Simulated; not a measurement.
# Molecular dynamics, with input and output: WH3O2F3 (part 1 of 5)

System: WH3O2F3.
Method: RKS PBE0-D4/def2-SVP.

It belongs to a series of runs on one base structure; here: dynamics from the highest image of the converged band. Figures and captions count atoms from 1; the log counts them from 0 in places.

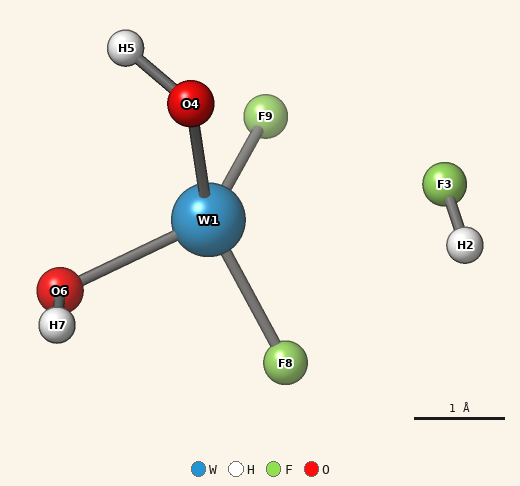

**Figure 1.** The input geometry (ball-and-stick view, seen at a tilt; atoms are numbered from 1 in the order of the input). Sticks mark near contacts. Bond lengths as drawn: F–H 0.93 Å, F–W 1.87 Å, H–O 0.98 Å and O–W 1.87 Å.

### The input
```yaml
crystal:
  periodic: [false, false, false]
  atoms:
    - { symbol: W, position_ang: [-0.467997, -0.004361, -0.208444] }
    - { symbol: H, position_ang: [1.977348, -0.183471, 1.493816] }
    - { symbol: F, position_ang: [2.086419, 0.051125, 0.604608] }
    - { symbol: O, position_ang: [-0.515962, 1.842339, 0.100375] }
    - { symbol: H, position_ang: [-0.972603, 2.331993, -0.612383] }
    - { symbol: O, position_ang: [-2.321757, -0.219612, -0.094122] }
    - { symbol: H, position_ang: [-2.645889, 0.005198, 0.803519] }
    - { symbol: F, position_ang: [-0.069004, -1.643986, 0.586814] }
    - { symbol: F, position_ang: [0.737543, 0.061573, -1.630884] }
basis:
  gaussian: { orbitals: def2-SVP }
hamiltonian:
  xc: pbe0
  dispersion: d4
md:
  timestep: 0.5
  n_steps: 200
  ensemble: nve
  temperature: 100.0
  initial_velocities: maxwell_boltzmann
  seed: 3564
```

Launched with:
```bash
dft run input.yaml --threads 2 --pin off --max-ram 3072MiB --backend cpu --events-out ev --progress --plain --runs-dir out
```

### Log
```
Engine: dft, aarch64-unknown-linux-gnu
Functional definition: PBE0
  parameter a = 0.25
  parameter kappa = 0.804
  parameter beta = 0.06672455060314922
  exchange = (1 - a)*pbe_x(kappa = kappa, mu = beta*pi^2/3) + a*exact_x
  correlation = pbe_c(beta = beta)
1211 factors; integrals over basis functions are off by at most 3.0e-4 eV
mean field evaluation 1: about -14089.0425 eV, gradient 8.1e1 eV
mean field evaluation 2: about -14025.9255 eV, gradient 2.0e2 eV
mean field evaluation 4: about -14100.1568 eV, gradient 9.7e0 eV
mean field evaluation 8: about -14100.4130 eV, gradient 4.1e-1 eV
mean field evaluation 16: about -14100.4135 eV, gradient 1.0e-3 eV
mean field -14100.41345305 eV, -518.1806367961 hartree, gradient 3.3e-5 eV, S^2 0.000000; 0 other end points of the search recorded, 0 dependent functions left out
the calculation of the forces begins
reference -14100.41350521 eV, -518.1806387128 hartree; 30, 30 occupied and 87, 87 virtual orbitals, 1211 factors
md step     0: t =     0.00 fs  T =   100.0 K  F+E_penalty+E_count = -14100.56057703 eV  E_kin = 0.090482 eV  conserved = -14100.47009503 eV  (36 SCF iters)
these checks for a lower state are left out or cut short: starts, cluster_reference, orbital_swaps, neighbouring_geometries, increment
1211 factors; integrals over basis functions are off by at most 3.1e-4 eV
mean field -14100.41260401 eV, -518.1806055944 hartree, gradient 1.7e-5 eV, S^2 0.000000; 0 other end points of the search recorded, 0 dependent functions left out
the calculation of the forces begins
reference -14100.41265618 eV, -518.1806075115 hartree; 30, 30 occupied and 87, 87 virtual orbitals, 1211 factors
md step     1: t =     0.50 fs  T =    99.0 K  F+E_penalty+E_count = -14100.55967848 eV  E_kin = 0.089611 eV  conserved = -14100.47006728 eV  (42 SCF iters, 5 dispersion substeps)
[... from here on the SCF iterations and repeated set-up lines of each step are left out, up to the last step ...]
md step     2: t =     1.00 fs  T =    96.5 K  F+E_penalty+E_count = -14100.55735704 eV  E_kin = 0.087352 eV  conserved = -14100.47000500 eV  (42 SCF iters, 5 dispersion substeps)
md step     3: t =     1.50 fs  T =    93.5 K  F+E_penalty+E_count = -14100.55457276 eV  E_kin = 0.084632 eV  conserved = -14100.46994122 eV  (41 SCF iters, 5 dispersion substeps)
md step     4: t =     2.00 fs  T =    91.1 K  F+E_penalty+E_count = -14100.55231569 eV  E_kin = 0.082409 eV  conserved = -14100.46990680 eV  (42 SCF iters, 5 dispersion substeps)
md step     5: t =     2.50 fs  T =    89.7 K  F+E_penalty+E_count = -14100.55112227 eV  E_kin = 0.081205 eV  conserved = -14100.46991726 eV  (42 SCF iters, 5 dispersion substeps)
md step     6: t =     3.00 fs  T =    89.4 K  F+E_penalty+E_count = -14100.55083075 eV  E_kin = 0.080864 eV  conserved = -14100.46996667 eV  (42 SCF iters, 5 dispersion substeps)
md step     7: t =     3.50 fs  T =    89.1 K  F+E_penalty+E_count = -14100.55067356 eV  E_kin = 0.080643 eV  conserved = -14100.47003011 eV  (42 SCF iters, 5 dispersion substeps)
md step     8: t =     4.00 fs  T =    88.0 K  F+E_penalty+E_count = -14100.54967056 eV  E_kin = 0.079597 eV  conserved = -14100.47007345 eV  (42 SCF iters, 5 dispersion substeps)
md step     9: t =     4.50 fs  T =    85.2 K  F+E_penalty+E_count = -14100.54716010 eV  E_kin = 0.077090 eV  conserved = -14100.47007017 eV  (42 SCF iters, 5 dispersion substeps)
md step    10: t =     5.00 fs  T =    80.9 K  F+E_penalty+E_count = -14100.54320453 eV  E_kin = 0.073187 eV  conserved = -14100.47001765 eV  (42 SCF iters, 5 dispersion substeps)
md step    11: t =     5.50 fs  T =    75.9 K  F+E_penalty+E_count = -14100.53861771 eV  E_kin = 0.068674 eV  conserved = -14100.46994356 eV  (42 SCF iters, 5 dispersion substeps)
md step    12: t =     6.00 fs  T =    71.4 K  F+E_penalty+E_count = -14100.53453695 eV  E_kin = 0.064646 eV  conserved = -14100.46989117 eV  (42 SCF iters, 5 dispersion substeps)
md step    13: t =     6.50 fs  T =    68.4 K  F+E_penalty+E_count = -14100.53176448 eV  E_kin = 0.061873 eV  conserved = -14100.46989109 eV  (42 SCF iters, 5 dispersion substeps)
md step    14: t =     7.00 fs  T =    66.7 K  F+E_penalty+E_count = -14100.53030499 eV  E_kin = 0.060365 eV  conserved = -14100.46993981 eV  (41 SCF iters, 5 dispersion substeps)
md step    15: t =     7.50 fs  T =    65.7 K  F+E_penalty+E_count = -14100.52941625 eV  E_kin = 0.059413 eV  conserved = -14100.47000357 eV  (43 SCF iters, 5 dispersion substeps)
md step    16: t =     8.00 fs  T =    64.2 K  F+E_penalty+E_count = -14100.52811745 eV  E_kin = 0.058074 eV  conserved = -14100.47004307 eV  (42 SCF iters, 5 dispersion substeps)
md step    17: t =     8.50 fs  T =    61.6 K  F+E_penalty+E_count = -14100.52578957 eV  E_kin = 0.055751 eV  conserved = -14100.47003818 eV  (37 SCF iters, 5 dispersion substeps)
md step    18: t =     9.00 fs  T =    58.0 K  F+E_penalty+E_count = -14100.52249720 eV  E_kin = 0.052502 eV  conserved = -14100.46999482 eV  (42 SCF iters, 5 dispersion substeps)
md step    19: t =     9.50 fs  T =    54.1 K  F+E_penalty+E_count = -14100.51890504 eV  E_kin = 0.048968 eV  conserved = -14100.46993748 eV  (42 SCF iters, 5 dispersion substeps)
md step    20: t =    10.00 fs  T =    50.8 K  F+E_penalty+E_count = -14100.51590253 eV  E_kin = 0.046008 eV  conserved = -14100.46989450 eV  (43 SCF iters, 5 dispersion substeps)
md step    21: t =    10.50 fs  T =    48.9 K  F+E_penalty+E_count = -14100.51415947 eV  E_kin = 0.044274 eV  conserved = -14100.46988568 eV  (33 SCF iters, 5 dispersion substeps)
md step    22: t =    11.00 fs  T =    48.5 K  F+E_penalty+E_count = -14100.51381385 eV  E_kin = 0.043899 eV  conserved = -14100.46991466 eV  (33 SCF iters, 5 dispersion substeps)
md step    23: t =    11.50 fs  T =    49.1 K  F+E_penalty+E_count = -14100.51441550 eV  E_kin = 0.044448 eV  conserved = -14100.46996718 eV  (33 SCF iters, 5 dispersion substeps)
md step    24: t =    12.00 fs  T =    49.9 K  F+E_penalty+E_count = -14100.51515327 eV  E_kin = 0.045137 eV  conserved = -14100.47001594 eV  (33 SCF iters, 5 dispersion substeps)
md step    25: t =    12.50 fs  T =    50.0 K  F+E_penalty+E_count = -14100.51528150 eV  E_kin = 0.045248 eV  conserved = -14100.47003322 eV  (33 SCF iters, 5 dispersion substeps)
md step    26: t =    13.00 fs  T =    49.2 K  F+E_penalty+E_count = -14100.51454611 eV  E_kin = 0.044539 eV  conserved = -14100.47000695 eV  (42 SCF iters, 5 dispersion substeps)
md step    27: t =    13.50 fs  T =    48.0 K  F+E_penalty+E_count = -14100.51335930 eV  E_kin = 0.043408 eV  conserved = -14100.46995178 eV  (43 SCF iters, 5 dispersion substeps)
md step    28: t =    14.00 fs  T =    47.2 K  F+E_penalty+E_count = -14100.51256705 eV  E_kin = 0.042664 eV  conserved = -14100.46990308 eV  (42 SCF iters, 5 dispersion substeps)
md step    29: t =    14.50 fs  T =    47.5 K  F+E_penalty+E_count = -14100.51291111 eV  E_kin = 0.043018 eV  conserved = -14100.46989343 eV  (42 SCF iters, 5 dispersion substeps)
md step    30: t =    15.00 fs  T =    49.3 K  F+E_penalty+E_count = -14100.51453835 eV  E_kin = 0.044610 eV  conserved = -14100.46992876 eV  (42 SCF iters, 5 dispersion substeps)
md step    31: t =    15.50 fs  T =    51.9 K  F+E_penalty+E_count = -14100.51690950 eV  E_kin = 0.046925 eV  conserved = -14100.46998493 eV  (42 SCF iters, 5 dispersion substeps)
md step    32: t =    16.00 fs  T =    54.3 K  F+E_penalty+E_count = -14100.51916133 eV  E_kin = 0.049135 eV  conserved = -14100.47002678 eV  (42 SCF iters, 5 dispersion substeps)
md step    33: t =    16.50 fs  T =    55.9 K  F+E_penalty+E_count = -14100.52064016 eV  E_kin = 0.050608 eV  conserved = -14100.47003232 eV  (42 SCF iters, 5 dispersion substeps)
md step    34: t =    17.00 fs  T =    56.6 K  F+E_penalty+E_count = -14100.52124442 eV  E_kin = 0.051241 eV  conserved = -14100.47000367 eV  (42 SCF iters, 5 dispersion substeps)
md step    35: t =    17.50 fs  T =    56.9 K  F+E_penalty+E_count = -14100.52140530 eV  E_kin = 0.051445 eV  conserved = -14100.46996061 eV  (42 SCF iters, 5 dispersion substeps)
md step    36: t =    18.00 fs  T =    57.3 K  F+E_penalty+E_count = -14100.52178594 eV  E_kin = 0.051858 eV  conserved = -14100.46992766 eV  (37 SCF iters, 5 dispersion substeps)
md step    37: t =    18.50 fs  T =    58.6 K  F+E_penalty+E_count = -14100.52289983 eV  E_kin = 0.052978 eV  conserved = -14100.46992190 eV  (42 SCF iters, 5 dispersion substeps)
md step    38: t =    19.00 fs  T =    60.7 K  F+E_penalty+E_count = -14100.52483770 eV  E_kin = 0.054891 eV  conserved = -14100.46994712 eV  (42 SCF iters, 5 dispersion substeps)
md step    39: t =    19.50 fs  T =    63.2 K  F+E_penalty+E_count = -14100.52720796 eV  E_kin = 0.057216 eV  conserved = -14100.46999226 eV  (42 SCF iters, 5 dispersion substeps)
md step    40: t =    20.00 fs  T =    65.5 K  F+E_penalty+E_count = -14100.52931263 eV  E_kin = 0.059277 eV  conserved = -14100.47003531 eV  (42 SCF iters, 5 dispersion substeps)
md step    41: t =    20.50 fs  T =    66.8 K  F+E_penalty+E_count = -14100.53049357 eV  E_kin = 0.060441 eV  conserved = -14100.47005251 eV  (42 SCF iters, 5 dispersion substeps)
md step    42: t =    21.00 fs  T =    66.8 K  F+E_penalty+E_count = -14100.53049829 eV  E_kin = 0.060466 eV  conserved = -14100.47003187 eV  (42 SCF iters, 5 dispersion substeps)
md step    43: t =    21.50 fs  T =    66.0 K  F+E_penalty+E_count = -14100.52965733 eV  E_kin = 0.059674 eV  conserved = -14100.46998330 eV  (42 SCF iters, 5 dispersion substeps)
md step    44: t =    22.00 fs  T =    65.0 K  F+E_penalty+E_count = -14100.52871867 eV  E_kin = 0.058781 eV  conserved = -14100.46993760 eV  (42 SCF iters, 5 dispersion substeps)
md step    45: t =    22.50 fs  T =    64.6 K  F+E_penalty+E_count = -14100.52837865 eV  E_kin = 0.058452 eV  conserved = -14100.46992653 eV  (42 SCF iters, 5 dispersion substeps)
md step    46: t =    23.00 fs  T =    65.0 K  F+E_penalty+E_count = -14100.52880221 eV  E_kin = 0.058843 eV  conserved = -14100.46995960 eV  (42 SCF iters, 5 dispersion substeps)
md step    47: t =    23.50 fs  T =    65.7 K  F+E_penalty+E_count = -14100.52948354 eV  E_kin = 0.059468 eV  conserved = -14100.47001540 eV  (42 SCF iters, 5 dispersion substeps)
md step    48: t =    24.00 fs  T =    65.8 K  F+E_penalty+E_count = -14100.52956752 eV  E_kin = 0.059510 eV  conserved = -14100.47005774 eV  (42 SCF iters, 5 dispersion substeps)
md step    49: t =    24.50 fs  T =    64.5 K  F+E_penalty+E_count = -14100.52839754 eV  E_kin = 0.058336 eV  conserved = -14100.47006108 eV  (42 SCF iters, 5 dispersion substeps)
md step    50: t =    25.00 fs  T =    61.8 K  F+E_penalty+E_count = -14100.52590900 eV  E_kin = 0.055883 eV  conserved = -14100.47002550 eV  (42 SCF iters, 5 dispersion substeps)
md step    51: t =    25.50 fs  T =    58.2 K  F+E_penalty+E_count = -14100.52264045 eV  E_kin = 0.052668 eV  conserved = -14100.46997222 eV  (43 SCF iters, 5 dispersion substeps)
md step    52: t =    26.00 fs  T =    54.7 K  F+E_penalty+E_count = -14100.51941248 eV  E_kin = 0.049483 eV  conserved = -14100.46992930 eV  (41 SCF iters, 5 dispersion substeps)
md step    53: t =    26.50 fs  T =    51.9 K  F+E_penalty+E_count = -14100.51689191 eV  E_kin = 0.046975 eV  conserved = -14100.46991732 eV  (42 SCF iters, 5 dispersion substeps)
md step    54: t =    27.00 fs  T =    50.1 K  F+E_penalty+E_count = -14100.51526745 eV  E_kin = 0.045326 eV  conserved = -14100.46994116 eV  (36 SCF iters, 5 dispersion substeps)
md step    55: t =    27.50 fs  T =    48.8 K  F+E_penalty+E_count = -14100.51417043 eV  E_kin = 0.044182 eV  conserved = -14100.46998879 eV  (42 SCF iters, 5 dispersion substeps)
md step    56: t =    28.00 fs  T =    47.3 K  F+E_penalty+E_count = -14100.51286444 eV  E_kin = 0.042829 eV  conserved = -14100.47003582 eV  (42 SCF iters, 5 dispersion substeps)
md step    57: t =    28.50 fs  T =    44.8 K  F+E_penalty+E_count = -14100.51062949 eV  E_kin = 0.040574 eV  conserved = -14100.47005532 eV  (42 SCF iters, 5 dispersion substeps)
md step    58: t =    29.00 fs  T =    41.1 K  F+E_penalty+E_count = -14100.50717971 eV  E_kin = 0.037148 eV  conserved = -14100.47003170 eV  (42 SCF iters, 5 dispersion substeps)
md step    59: t =    29.50 fs  T =    36.4 K  F+E_penalty+E_count = -14100.50289734 eV  E_kin = 0.032925 eV  conserved = -14100.46997240 eV  (42 SCF iters, 5 dispersion substeps)
md step    60: t =    30.00 fs  T =    31.8 K  F+E_penalty+E_count = -14100.49870468 eV  E_kin = 0.028796 eV  conserved = -14100.46990913 eV  (42 SCF iters, 5 dispersion substeps)
md step    61: t =    30.50 fs  T =    28.4 K  F+E_penalty+E_count = -14100.49557477 eV  E_kin = 0.025694 eV  conserved = -14100.46988037 eV  (42 SCF iters, 5 dispersion substeps)
md step    62: t =    31.00 fs  T =    26.6 K  F+E_penalty+E_count = -14100.49394806 eV  E_kin = 0.024043 eV  conserved = -14100.46990487 eV  (42 SCF iters, 5 dispersion substeps)
md step    63: t =    31.50 fs  T =    26.0 K  F+E_penalty+E_count = -14100.49345154 eV  E_kin = 0.023485 eV  conserved = -14100.46996667 eV  (41 SCF iters, 5 dispersion substeps)
md step    64: t =    32.00 fs  T =    25.5 K  F+E_penalty+E_count = -14100.49313956 eV  E_kin = 0.023114 eV  conserved = -14100.47002605 eV  (42 SCF iters, 5 dispersion substeps)
md step    65: t =    32.50 fs  T =    24.4 K  F+E_penalty+E_count = -14100.49209602 eV  E_kin = 0.022049 eV  conserved = -14100.47004685 eV  (42 SCF iters, 5 dispersion substeps)
md step    66: t =    33.00 fs  T =    22.1 K  F+E_penalty+E_count = -14100.48998816 eV  E_kin = 0.019969 eV  conserved = -14100.47001878 eV  (42 SCF iters, 5 dispersion substeps)
md step    67: t =    33.50 fs  T =    19.1 K  F+E_penalty+E_count = -14100.48723647 eV  E_kin = 0.017277 eV  conserved = -14100.46995919 eV  (42 SCF iters, 5 dispersion substeps)
md step    68: t =    34.00 fs  T =    16.4 K  F+E_penalty+E_count = -14100.48475560 eV  E_kin = 0.014856 eV  conserved = -14100.46990002 eV  (33 SCF iters, 5 dispersion substeps)
md step    69: t =    34.50 fs  T =    15.0 K  F+E_penalty+E_count = -14100.48346172 eV  E_kin = 0.013591 eV  conserved = -14100.46987039 eV  (32 SCF iters, 5 dispersion substeps)
md step    70: t =    35.00 fs  T =    15.4 K  F+E_penalty+E_count = -14100.48381588 eV  E_kin = 0.013932 eV  conserved = -14100.46988412 eV  (42 SCF iters, 5 dispersion substeps)
md step    71: t =    35.50 fs  T =    17.3 K  F+E_penalty+E_count = -14100.48560439 eV  E_kin = 0.015669 eV  conserved = -14100.46993499 eV  (42 SCF iters, 5 dispersion substeps)
md step    72: t =    36.00 fs  T =    19.9 K  F+E_penalty+E_count = -14100.48803650 eV  E_kin = 0.018037 eV  conserved = -14100.46999929 eV  (38 SCF iters, 5 dispersion substeps)
md step    73: t =    36.50 fs  T =    22.2 K  F+E_penalty+E_count = -14100.49011831 eV  E_kin = 0.020073 eV  conserved = -14100.47004502 eV  (42 SCF iters, 5 dispersion substeps)
md step    74: t =    37.00 fs  T =    23.3 K  F+E_penalty+E_count = -14100.49115245 eV  E_kin = 0.021106 eV  conserved = -14100.47004664 eV  (42 SCF iters, 5 dispersion substeps)
md step    75: t =    37.50 fs  T =    23.4 K  F+E_penalty+E_count = -14100.49112915 eV  E_kin = 0.021129 eV  conserved = -14100.47000027 eV  (42 SCF iters, 5 dispersion substeps)
md step    76: t =    38.00 fs  T =    23.0 K  F+E_penalty+E_count = -14100.49077262 eV  E_kin = 0.020842 eV  conserved = -14100.46993104 eV  (42 SCF iters, 5 dispersion substeps)
md step    77: t =    38.50 fs  T =    23.5 K  F+E_penalty+E_count = -14100.49114817 eV  E_kin = 0.021267 eV  conserved = -14100.46988137 eV  (42 SCF iters, 5 dispersion substeps)
md step    78: t =    39.00 fs  T =    25.6 K  F+E_penalty+E_count = -14100.49301429 eV  E_kin = 0.023130 eV  conserved = -14100.46988416 eV  (42 SCF iters, 5 dispersion substeps)
md step    79: t =    39.50 fs  T =    29.2 K  F+E_penalty+E_count = -14100.49632588 eV  E_kin = 0.026387 eV  conserved = -14100.46993922 eV  (42 SCF iters, 5 dispersion substeps)
md step    80: t =    40.00 fs  T =    33.4 K  F+E_penalty+E_count = -14100.50023707 eV  E_kin = 0.030224 eV  conserved = -14100.47001333 eV  (42 SCF iters, 5 dispersion substeps)
md step    81: t =    40.50 fs  T =    37.1 K  F+E_penalty+E_count = -14100.50360324 eV  E_kin = 0.033539 eV  conserved = -14100.47006383 eV  (42 SCF iters, 5 dispersion substeps)
md step    82: t =    41.00 fs  T =    39.3 K  F+E_penalty+E_count = -14100.50563248 eV  E_kin = 0.035567 eV  conserved = -14100.47006560 eV  (42 SCF iters, 5 dispersion substeps)
md step    83: t =    41.50 fs  T =    40.1 K  F+E_penalty+E_count = -14100.50627786 eV  E_kin = 0.036255 eV  conserved = -14100.47002291 eV  (42 SCF iters, 5 dispersion substeps)
md step    84: t =    42.00 fs  T =    40.0 K  F+E_penalty+E_count = -14100.50618511 eV  E_kin = 0.036223 eV  conserved = -14100.46996186 eV  (42 SCF iters, 5 dispersion substeps)
md step    85: t =    42.50 fs  T =    40.2 K  F+E_penalty+E_count = -14100.50629341 eV  E_kin = 0.036379 eV  conserved = -14100.46991471 eV  (42 SCF iters, 5 dispersion substeps)
md step    86: t =    43.00 fs  T =    41.4 K  F+E_penalty+E_count = -14100.50733273 eV  E_kin = 0.037428 eV  conserved = -14100.46990466 eV  (44 SCF iters, 5 dispersion substeps)
md step    87: t =    43.50 fs  T =    43.7 K  F+E_penalty+E_count = -14100.50945844 eV  E_kin = 0.039522 eV  conserved = -14100.46993676 eV  (44 SCF iters, 5 dispersion substeps)
md step    88: t =    44.00 fs  T =    46.6 K  F+E_penalty+E_count = -14100.51217157 eV  E_kin = 0.042176 eV  conserved = -14100.46999599 eV  (44 SCF iters, 5 dispersion substeps)
md step    89: t =    44.50 fs  T =    49.2 K  F+E_penalty+E_count = -14100.51455516 eV  E_kin = 0.044502 eV  conserved = -14100.47005323 eV  (43 SCF iters, 5 dispersion substeps)
md step    90: t =    45.00 fs  T =    50.5 K  F+E_penalty+E_count = -14100.51573242 eV  E_kin = 0.045655 eV  conserved = -14100.47007752 eV  (39 SCF iters, 5 dispersion substeps)
md step    91: t =    45.50 fs  T =    50.1 K  F+E_penalty+E_count = -14100.51534304 eV  E_kin = 0.045290 eV  conserved = -14100.47005320 eV  (42 SCF iters, 5 dispersion substeps)
md step    92: t =    46.00 fs  T =    48.4 K  F+E_penalty+E_count = -14100.51377685 eV  E_kin = 0.043785 eV  conserved = -14100.46999173 eV  (42 SCF iters, 5 dispersion substeps)
md step    93: t =    46.50 fs  T =    46.5 K  F+E_penalty+E_count = -14100.51198633 eV  E_kin = 0.042057 eV  conserved = -14100.46992899 eV  (42 SCF iters, 5 dispersion substeps)
md step    94: t =    47.00 fs  T =    45.3 K  F+E_penalty+E_count = -14100.51093564 eV  E_kin = 0.041032 eV  conserved = -14100.46990350 eV  (42 SCF iters, 5 dispersion substeps)
md step    95: t =    47.50 fs  T =    45.4 K  F+E_penalty+E_count = -14100.51101708 eV  E_kin = 0.041087 eV  conserved = -14100.46992978 eV  (41 SCF iters, 5 dispersion substeps)
md step    96: t =    48.00 fs  T =    46.2 K  F+E_penalty+E_count = -14100.51183129 eV  E_kin = 0.041843 eV  conserved = -14100.46998859 eV  (41 SCF iters, 5 dispersion substeps)
md step    97: t =    48.50 fs  T =    46.9 K  F+E_penalty+E_count = -14100.51247609 eV  E_kin = 0.042434 eV  conserved = -14100.47004187 eV  (43 SCF iters, 5 dispersion substeps)
md step    98: t =    49.00 fs  T =    46.5 K  F+E_penalty+E_count = -14100.51212247 eV  E_kin = 0.042063 eV  conserved = -14100.47005909 eV  (43 SCF iters, 5 dispersion substeps)
md step    99: t =    49.50 fs  T =    44.7 K  F+E_penalty+E_count = -14100.51048777 eV  E_kin = 0.040454 eV  conserved = -14100.47003371 eV  (44 SCF iters, 5 dispersion substeps)
md step   100: t =    50.00 fs  T =    42.0 K  F+E_penalty+E_count = -14100.50794982 eV  E_kin = 0.037968 eV  conserved = -14100.46998177 eV  (44 SCF iters, 5 dispersion substeps)
md step   101: t =    50.50 fs  T =    39.1 K  F+E_penalty+E_count = -14100.50530552 eV  E_kin = 0.035375 eV  conserved = -14100.46993034 eV  (42 SCF iters, 5 dispersion substeps)
md step   102: t =    51.00 fs  T =    37.0 K  F+E_penalty+E_count = -14100.50335098 eV  E_kin = 0.033447 eV  conserved = -14100.46990374 eV  (44 SCF iters, 5 dispersion substeps)
```

Time and hardware: the PBE0-D4/def2-SVP dynamics run behind this (9 atoms in its input) took 17 min of wall time on 2 threads of Arm Neoverse V1, with a peak memory of 0.28 GiB. The host was shared, and the program was a development build.
